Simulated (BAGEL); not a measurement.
**CH2FNOSi (SMILES O=C=N[SiH2]F), step by step**

Wanted: a single-point energy (HF/def2-SVP), then a single-point energy (NEVPT2(2,2)/def2-SVP), then the energy (CASPT2(2,2)/def2-SVP) of CH2FNOSi. 

Program for the calculation: BAGEL 1.2.2.

1 further run of the same task is left out (set aside as unsound or not needed).

### Step 1. Starting point

CH2FNOSi: 7 atoms, total charge 0, spin state singlet. As SMILES, `O=C=N[SiH2]F`. One bond was lengthened or shortened from a relaxed shape.

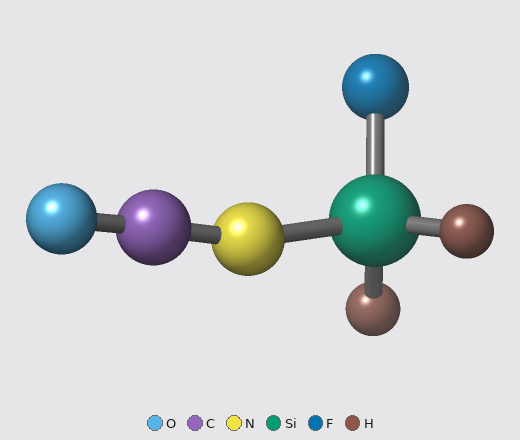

Viewed from a chosen angle; oxygen blue, carbon purple, nitrogen yellow, silicon teal, fluorine blue, hydrogen brown.

### Step 2. A single-point energy at HF/def2-SVP (density fitting with svp-jkfit) (run 1)

job.json

```json
{ "bagel" : [

{
  "title" : "molecule",
  "basis" : "svp",
  "df_basis" : "svp-jkfit",
  "angstrom" : true,
  "geometry" : [
    { "atom" : "O", "xyz" : [      -0.679173,      -2.832691,      -0.372593 ] },
    { "atom" : "C", "xyz" : [      -0.412273,      -1.741591,      -0.076693 ] },
    { "atom" : "N", "xyz" : [      -0.124373,      -0.630891,       0.255507 ] },
    { "atom" : "Si", "xyz" : [       0.106727,       1.043609,       0.368307 ] },
    { "atom" : "F", "xyz" : [      -0.525573,       1.746309,      -0.911593 ] },
    { "atom" : "H", "xyz" : [      -0.490300,       1.470300,       1.384800 ] },
    { "atom" : "H", "xyz" : [       1.553927,       1.328909,       0.383107 ] }
  ]
},

{ "title" : "hf" },

{ "title" : "print", "file" : "orbitals.molden", "orbitals" : true }

]}
```

Launch:

```
$ BAGEL_NUM_THREADS=1 BAGEL job.json > job.out
```

Standard output:

```text
* using 1 threads per process

  ===============================================================
  ===============================================================

  *** Geometry ***

  { "atom" : "O", "xyz" : [     -1.283451,     -5.353010,     -0.704099 ] },
  { "atom" : "C", "xyz" : [     -0.779083,     -3.291130,     -0.144929 ] },
  { "atom" : "N", "xyz" : [     -0.235031,     -1.192211,      0.482838 ] },
  { "atom" : "Si", "xyz" : [      0.201685,      1.972135,      0.695999 ] },
  { "atom" : "F", "xyz" : [     -0.993189,      3.300046,     -1.722661 ] },
  { "atom" : "H", "xyz" : [     -0.926533,      2.778464,      2.616893 ] },
  { "atom" : "H", "xyz" : [      2.936496,      2.511274,      0.723967 ] },

  Number of auxiliary basis functions:      470

  Since a DF basis is specified, we compute 2- and 3-index integrals:
    o Being stored without compression. Storage requirement is 0.027 GB

  Number of basis functions:       84
  Number of electrons      :       46

    * METHOD: MOLECULE                             0.19

  *** RHF ***

  === Nuclear Repulsion ===
   206.1319512871

      * DIIS with orbital gradients will be used.

  === RHF iteration (svp) ===
      0       -556.27034064          0.01985018           0.06
      1       -556.41722783          0.01330250           0.06
      2       -556.49871814          0.00170696           0.06
      3       -556.49997520          0.00091333           0.06
      4       -556.50040833          0.00015057           0.05
      5       -556.50042120          0.00003546           0.05
      6       -556.50042225          0.00001088           0.06
      7       -556.50042238          0.00000360           0.05
      8       -556.50042239          0.00000159           0.06
      9       -556.50042239          0.00000051           0.06
     10       -556.50042239          0.00000029           0.06
     11       -556.50042239          0.00000010           0.06
     12       -556.50042239          0.00000004           0.06
     13       -556.50042239          0.00000002           0.06
     14       -556.50042239          0.00000001           0.07
    * SCF iteration converged.

    * Permanent dipole moment:
           (   -0.290714,    -0.506259,    -0.640352) a.u.

    * METHOD: HF                                   1.02

    * METHOD: PRINT                                0.01

  ===============================================================
```

It took 1.4 s on 1 thread of Arm Neoverse V2, shared host; peak memory 0.15 GiB.

### Step 3. The energy at NEVPT2(2,2)/def2-SVP (density fitting with svp-jkfit) (run 2)

input.json

```json
{ "bagel" : [

{
  "title" : "molecule",
  "basis" : "svp",
  "df_basis" : "svp-jkfit",
  "angstrom" : true,
  "geometry" : [
    { "atom" : "O", "xyz" : [      -0.679173,      -2.832691,      -0.372593 ] },
    { "atom" : "C", "xyz" : [      -0.412273,      -1.741591,      -0.076693 ] },
    { "atom" : "N", "xyz" : [      -0.124373,      -0.630891,       0.255507 ] },
    { "atom" : "Si", "xyz" : [       0.106727,       1.043609,       0.368307 ] },
    { "atom" : "F", "xyz" : [      -0.525573,       1.746309,      -0.911593 ] },
    { "atom" : "H", "xyz" : [      -0.490300,       1.470300,       1.384800 ] },
    { "atom" : "H", "xyz" : [       1.553927,       1.328909,       0.383107 ] }
  ]
},

{
  "title" : "hf"
},

{
  "title" : "nevpt2",
  "nstate" : 1,
  "nact" : 2,
  "nclosed" : 22,
  "active" : [20, 26],
  "maxiter" : 200,
  "natocc" : true,
  "ncore" : 9
},

{
  "title" : "print",
  "file" : "orbitals.molden",
  "orbitals" : true
}

]}
```

Launch:

```
$ BAGEL_NUM_THREADS=1 BAGEL input.json > input.out
```

Standard output:

```text
* using 1 threads per process

  ===============================================================
  ===============================================================

  *** Geometry ***

  { "atom" : "O", "xyz" : [     -1.283451,     -5.353010,     -0.704099 ] },
  { "atom" : "C", "xyz" : [     -0.779083,     -3.291130,     -0.144929 ] },
  { "atom" : "N", "xyz" : [     -0.235031,     -1.192211,      0.482838 ] },
  { "atom" : "Si", "xyz" : [      0.201685,      1.972135,      0.695999 ] },
  { "atom" : "F", "xyz" : [     -0.993189,      3.300046,     -1.722661 ] },
  { "atom" : "H", "xyz" : [     -0.926533,      2.778464,      2.616893 ] },
  { "atom" : "H", "xyz" : [      2.936496,      2.511274,      0.723967 ] },

  Number of auxiliary basis functions:      470

  Since a DF basis is specified, we compute 2- and 3-index integrals:
    o Being stored without compression. Storage requirement is 0.027 GB

  Number of basis functions:       84
  Number of electrons      :       46

    * METHOD: MOLECULE                             0.19

  *** RHF ***

  === Nuclear Repulsion ===
   206.1319512871

      * DIIS with orbital gradients will be used.

  === RHF iteration (svp) ===
      0       -556.27034064          0.01985018           0.07
      1       -556.41722783          0.01330250           0.06
      2       -556.49871814          0.00170696           0.07
      3       -556.49997520          0.00091333           0.07
      4       -556.50040833          0.00015057           0.07
      5       -556.50042120          0.00003546           0.07
      6       -556.50042225          0.00001088           0.06
      7       -556.50042238          0.00000360           0.06
      8       -556.50042239          0.00000159           0.06
      9       -556.50042239          0.00000051           0.06
     10       -556.50042239          0.00000029           0.06
     11       -556.50042239          0.00000010           0.06
     12       -556.50042239          0.00000004           0.07
     13       -556.50042239          0.00000002           0.07
     14       -556.50042239          0.00000001           0.06
    * SCF iteration converged.

    * Permanent dipole moment:
           (   -0.290714,    -0.506259,    -0.640352) a.u.

    * METHOD: HF                                   1.12

    * freezing 9 orbitals
  ---------------------------
      CASSCF calculation
  ---------------------------

    ==== Active orbitals : =====
         Orbital 20
         Orbital 26
    ============================

    * nstate   :      1
    * nclosed  :     22
    * nact     :      2
    * nvirt    :     60
  === CASSCF iteration (svp) ===

    * Using the second-order algorithm

      0  0      -556.50045549     1.32e-05      0.02

      1  0      -556.50057527     3.54e-05      0.28

      2  0      -556.50098516     8.68e-05      0.42

      3  0      -556.50251030     2.35e-04      0.38

      4  0      -556.50943639     3.81e-04      0.34

      5  0      -556.51043559     9.84e-05      0.46

      6  0      -556.51044503     3.32e-06      0.44

      7  0      -556.51044507     8.26e-07      0.45

      8  0      -556.51044507     1.96e-07      0.45

      9  0      -556.51044507     4.04e-08      0.45

     10  0      -556.51044507     7.89e-09      0.35

    * Second-order optimization converged. *

     guess   0:   closed 1.                   open ..

  === FCI iteration ===

      0  0      -556.50036429     7.06e-02      0.00
      1  0      -556.51044208     9.11e-04      0.00
      2  0 *    -556.51044507     6.05e-16      0.00

     * ci vector, state   0, <S^2> = 0.0000
       2.     0.9974583187
       .2    -0.0712523862

  === DF-NEVPT2 calculation ===

    * 3-index integral transformation done
    * assembly done

      NEVPT2 correlation energy:   -0.7178264368      0.17

          (+0)     -0.6829400844
          (+0)'    -0.0018315932
          (+1)     -0.0077124280
          (+1)'    -0.0000000000
          (+2)     -0.0001222005
          (-1)     -0.0131696100
          (-1)'     0.0000000000
          (-2)     -0.0120505206

      NEVPT2 total energy:       -557.2282715026

    * METHOD: NEVPT2                               4.47

    * METHOD: PRINT                                0.01

  ===============================================================
```

Wall time 6 s (1 thread of Arm Neoverse V2, shared host); peak memory 0.15 GiB.

### Step 4. A single-point energy at CASPT2(2,2)/def2-SVP (density fitting with svp-jkfit) (run 3)

caspt2.json

```json
{ "bagel": [

{
  "title": "molecule",
  "basis": "svp",
  "df_basis": "svp-jkfit",
  "angstrom": true,
  "geometry": [
    { "atom": "O", "xyz": [   -0.679173,   -2.832691,   -0.372593 ] },
    { "atom": "C", "xyz": [   -0.412273,   -1.741591,   -0.076693 ] },
    { "atom": "N", "xyz": [   -0.124373,   -0.630891,    0.255507 ] },
    { "atom": "Si", "xyz": [    0.106727,    1.043609,    0.368307 ] },
    { "atom": "F", "xyz": [   -0.525573,    1.746309,   -0.911593 ] },
    { "atom": "H", "xyz": [   -0.490300,    1.470300,    1.384800 ] },
    { "atom": "H", "xyz": [    1.553927,    1.328909,    0.383107 ] }
  ]
},
{
  "title": "hf"
},
{
  "title": "casscf",
  "nstate": 1,
  "nact": 2,
  "nclosed": 22,
  "active": [20, 26],
  "maxiter": 200,
  "natocc": true
},
{
  "title": "print",
  "file": "orbitals.molden",
  "orbitals": true
},
{
  "title": "smith",
  "method": "caspt2",
  "ms": true,
  "xms": true,
  "sssr": true,
  "shift": 0.2,
  "shift_imag": true,
  "ncore": 9
}

]}
```

Launch:

```
$ BAGEL_NUM_THREADS=1 BAGEL caspt2.json > caspt2.out
```

Standard output:

```text
* using 1 threads per process

  ===============================================================
  ===============================================================

  *** Geometry ***

  { "atom" : "O", "xyz" : [     -1.283451,     -5.353010,     -0.704099 ] },
  { "atom" : "C", "xyz" : [     -0.779083,     -3.291130,     -0.144929 ] },
  { "atom" : "N", "xyz" : [     -0.235031,     -1.192211,      0.482838 ] },
  { "atom" : "Si", "xyz" : [      0.201685,      1.972135,      0.695999 ] },
  { "atom" : "F", "xyz" : [     -0.993189,      3.300046,     -1.722661 ] },
  { "atom" : "H", "xyz" : [     -0.926533,      2.778464,      2.616893 ] },
  { "atom" : "H", "xyz" : [      2.936496,      2.511274,      0.723967 ] },

  Number of auxiliary basis functions:      470

  Since a DF basis is specified, we compute 2- and 3-index integrals:
    o Being stored without compression. Storage requirement is 0.027 GB

  Number of basis functions:       84
  Number of electrons      :       46

    * METHOD: MOLECULE                             0.20

  *** RHF ***

  === Nuclear Repulsion ===
   206.1319512871

      * DIIS with orbital gradients will be used.

  === RHF iteration (svp) ===
      0       -556.27034064          0.01985018           0.07
      1       -556.41722783          0.01330250           0.07
      2       -556.49871814          0.00170696           0.07
      3       -556.49997520          0.00091333           0.07
      4       -556.50040833          0.00015057           0.06
      5       -556.50042120          0.00003546           0.07
      6       -556.50042225          0.00001088           0.07
      7       -556.50042238          0.00000360           0.07
      8       -556.50042239          0.00000159           0.07
      9       -556.50042239          0.00000051           0.07
     10       -556.50042239          0.00000029           0.07
     11       -556.50042239          0.00000010           0.07
     12       -556.50042239          0.00000004           0.07
     13       -556.50042239          0.00000002           0.07
     14       -556.50042239          0.00000001           0.07
    * SCF iteration converged.

    * Permanent dipole moment:
           (   -0.290714,    -0.506259,    -0.640352) a.u.

    * METHOD: HF                                   1.17

  ---------------------------
      CASSCF calculation
  ---------------------------

    ==== Active orbitals : =====
         Orbital 20
         Orbital 26
    ============================

    * nstate   :      1
    * nclosed  :     22
    * nact     :      2
    * nvirt    :     60
  === CASSCF iteration (svp) ===

    * Using the second-order algorithm

      0  0      -556.50045549     1.32e-05      0.02

      1  0      -556.50057527     3.54e-05      0.27

      2  0      -556.50098516     8.68e-05      0.38

      3  0      -556.50251030     2.35e-04      0.36

      4  0      -556.50943639     3.81e-04      0.33

      5  0      -556.51043559     9.84e-05      0.44

      6  0      -556.51044503     3.32e-06      0.44

      7  0      -556.51044507     8.26e-07      0.45

      8  0      -556.51044507     1.96e-07      0.45

      9  0      -556.51044507     4.04e-08      0.46

     10  0      -556.51044507     7.89e-09      0.36

    * Second-order optimization converged. *

     guess   0:   closed 1.                   open ..

  === FCI iteration ===

      0  0      -556.50036429     7.06e-02      0.00
      1  0      -556.51044208     9.11e-04      0.00
      2  0 *    -556.51044507     6.05e-16      0.00

     * ci vector, state   0, <S^2> = 0.0000
       2.     0.9974583187
       .2    -0.0712523862

    * METHOD: CASSCF                               4.11

    * METHOD: PRINT                                0.01

  === SMITH program ===

    * freezing 9 orbitals

    * Approximate memory requirement for SMITH calulation per MPI process:
      o Storage requirement for T-amplitude, lambda, and residual is 0.02 GB
      o Storage requirement for MO integrals is 0.01 GB
    * Calculating and saving rdm4f

    * Zeroth order energy : state  0       -1.2074018840

    * CASPT2 iteration is performed using orthogonal basis

      -------------------------------------------  CASPT2 iteration  ---------------------------------------------------
       #      aibj      arbs      arbi      airj      risj      airs      arst      rist         Etot      error   time
      ------------------------------------------------------------------------------------------------------------------

       0  -0.68187  -0.01454  -0.01341  -0.00906  -0.00019  -0.00161  -0.00000  -0.00000   -0.7206689  0.0012819   0.08
       1  -0.68234  -0.01459  -0.01345  -0.00930  -0.00021  -0.00166   0.00000  -0.00000   -0.7215505  0.0002042   0.07
       2  -0.68234  -0.01459  -0.01347  -0.00932  -0.00021  -0.00165  -0.00000  -0.00000   -0.7215742  0.0000502   0.08
       3  -0.68234  -0.01459  -0.01347  -0.00931  -0.00021  -0.00165   0.00000  -0.00000   -0.7215753  0.0000113   0.08
       4  -0.68234  -0.01459  -0.01347  -0.00931  -0.00021  -0.00165  -0.00000  -0.00000   -0.7215754  0.0000025   0.08
       5  -0.68234  -0.01459  -0.01347  -0.00931  -0.00021  -0.00165  -0.00000  -0.00000   -0.7215754  0.0000005   0.09

      ------------------------------------------------------------------------------------------------------------------

    * CASPT2 energy : state  0     -557.2349915159
        w/o shift correction       -557.2320204401
        reference weight              0.8279517382

    * METHOD: SMITH                                0.71

  ===============================================================
```

Wall time 6.6 s (1 thread of Arm Neoverse V2, shared host); peak memory 0.21 GiB.

### Step 5. Outcome

| quantity | value |
| --- | --- |
| run 1, HF/def2-SVP: total energy | -556.50042 Eh |
| run 1, HF/def2-SVP: dipole moment | 2.20 D |
| run 1, HF/def2-SVP: HOMO energy | -12.37 eV |
| run 1, HF/def2-SVP: LUMO energy | 3.85 eV |
| run 1, HF/def2-SVP: HOMO–LUMO gap | 16.22 eV |
| run 2, NEVPT2(2,2)/def2-SVP: total energy | -557.22827 Eh |
| run 3, CASPT2(2,2)/def2-SVP: total energy | -557.23499 Eh |
